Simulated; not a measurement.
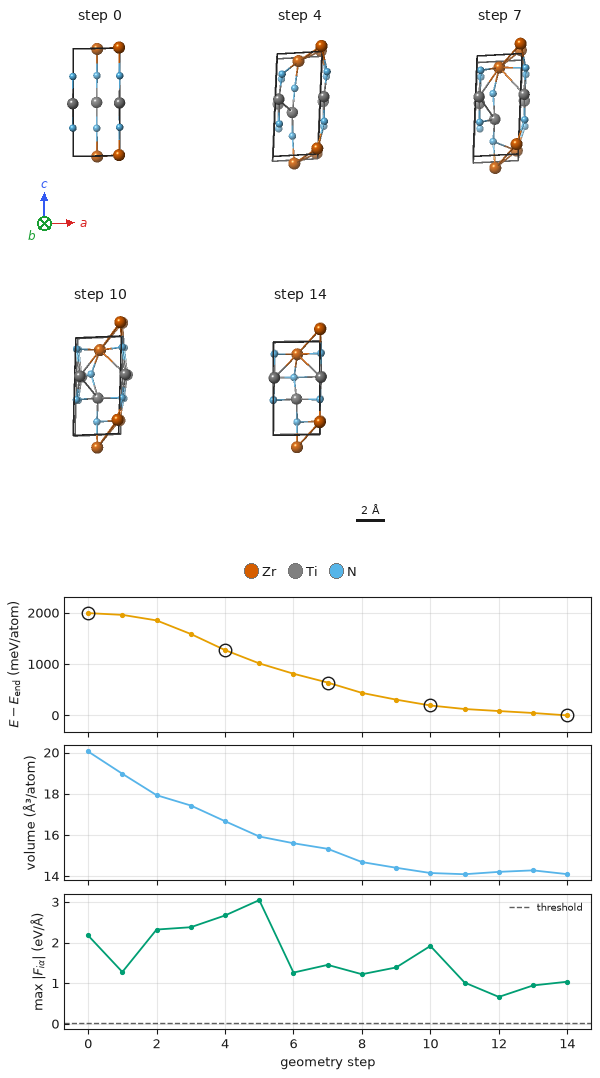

Frames of a relaxation of solid ZrTiN2 (a generated structure, set up in P1) (coarse preliminary run), marked on the history of the run. The picture is a ball-and-stick view of the cell of the calculation, seen along the b axis.

Theory: DFT PBE, scalar-relativistic, plane waves, PAW.

Input
```yaml
crystal:
  lattice:
    - [1.6945584454, -2.9673632824, -0.0294942166]
    - [-5.1620524766, -3.0126143453, 0.0511594108]
    - [0.0916678699, -0.0244913053, -7.8565126769]
  atoms:
    - { symbol: Zr, position: [0.5148407482, 0.5011771287, 0.9951322361] }
    - { symbol: Zr, position: [-0.0169810438, -0.0057183752, 1.0048267241] }
    - { symbol: Ti, position: [0.5026949136, 0.4903910113, 0.4985108391] }
    - { symbol: Ti, position: [-0.0067556357, 0.0055205973, 0.4903124641] }
    - { symbol: "N", position: [0.5097419892, 0.505849353, 0.747000152] }
    - { symbol: "N", position: [0.9964112918, -0.0035685164, 0.7429718405] }
    - { symbol: "N", position: [0.9952303577, 1.0054791831, 0.2630760679] }
    - { symbol: "N", position: [0.5048173789, 0.5008696182, 0.2581696761] }
basis:
  ecutwfc: 420
kpoints:
  mp_grid: { grid: [6, 4, 4] }
hamiltonian:
  xc: pbe
scf:
  occupations: { method: gaussian, width: 0.2 }
  lower_state_search: "off"
output:
  forces: true
  stress: true
  eigenvalues: true
relax:
  adjacent_minimum: "off"
  f_tol: 0.025
  max_steps: 60
  cell: { stress_tol: 0.25 }
```

Launched with:
```bash
dft run input.yaml --threads 1 --pin off --max-ram 2560MiB --backend cpu --events-out ev --progress --plain --runs-dir out
```

What happens along the run?

The run was cut off at its time limit before the relaxation converged, so the last structure is only a point on the way. After 14 geometry steps the energy has fallen by 1994 meV per atom. Largest force component: 2.2 eV/Å at the start, 1 eV/Å at the end. The pressure goes from −3.22 to −2.30 GPa. Zr1 moves most relative to the cell: 1.10 Å along [0 −1 −1]. By element the largest moves are Zr 1.10 Å, N 1.09 Å, Ti 0.97 Å. The volume changes by −29.7 %, with a 3.417 → 3.405 Å (−0.4 %), b 5.977 → 4.882 Å (−18.3 %), c 7.857 → 6.786 Å (−13.6 %), α 91.0° → 89.7°, β 89.0° → 88.8°, γ 89.5° → 89.0°. Among the contacts that change: Ti4–N5 4.041 → 2.011 Å, Zr1–Ti4 5.256 → 3.280 Å, Zr1–N6 4.023 → 2.120 Å, Zr1–Ti4 (another image) 5.145 → 3.245 Å. New bonds form: Ti3–N7 (3.78 → 2.01 Å), Ti3–N7 (3.85 → 2.03 Å), Ti4–N5 (3.99 → 2.47 Å), Ti4–N5 (4.04 → 2.01 Å). Bond angles that change, for instance: Zr2–N7–Ti4 177.6° → 105.0°, Zr1–N5–Ti3 176.5° → 105.5°, N5–Ti3–N8 175.3° → 108.0°. The space group stays P1 (No. 1). The run took 9.7 min on 1 thread of Intel(R) Xeon(R) Platinum 8259CL CPU @ 2.50GHz (Skylake/Cascade Lake) (shared host), peak memory 0.66 GiB. From step 0 to 4: Ti and N atoms move most (0.66 Å), volume −16.9 %, energy −721 meV per atom. From step 4 to 7: N6 moves most (0.45 Å), volume −8.0 %, energy −633 meV per atom. From step 7 to 10: N8 moves most (0.41 Å), volume −7.7 %, energy −447 meV per atom. From step 10 to 14: N5 moves most (0.61 Å), volume −0.4 %, energy −193 meV per atom.
